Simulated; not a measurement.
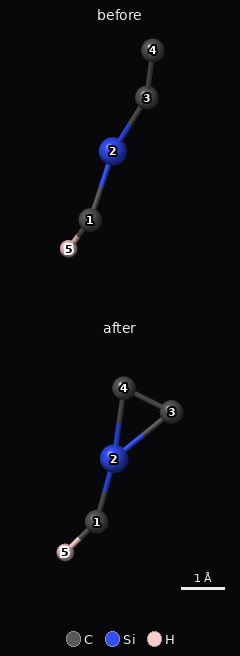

The structure of C₃HSi (multiplicity 2) before (top) and after (bottom) a relaxation, at one scale.

A ball-and-stick model, seen from a free direction.



The calculation used UKS PBE0-D4/def2-TZVP. Settings: force threshold 0.005 eV/Å; at most 200 steps.

Q: Describe what moved and what it gained.

A: The largest move after the best rigid fit is that of C4, 0.98 Å. Largest moves by element: C 0.98 Å, Si 0.42 Å, H 0.31 Å. Among the contacts that change: Si2–C4 2.957 → 1.816 Å, Si2–C3 1.719 → 1.804 Å, C1–Si2 1.707 → 1.665 Å, C1–H5 1.102 → 1.076 Å. New bonds form, among them: Si2–C4 (2.96 → 1.82 Å). Among the angles between lasting bonds that change: Si2–C3–C4 158.4° → 69.8°, Si2–C1–H5 137.3° → 150.9°, C1–Si2–C3 148.4° → 145.5°. Among other motions, torsion angles change about Si2–C3 by about 70°. The energy falls by 45.7 kJ/mol in 30 accepted moves (33 points after the start). Largest force component: 1.3 eV/Å at the start, 0.0013 eV/Å at the end. The line search rejected the trial steps at points 12, 14, 16 of the run, counted from 0. Cost: 2.9 min on 2 threads of Arm Neoverse V1, with other jobs on the host.
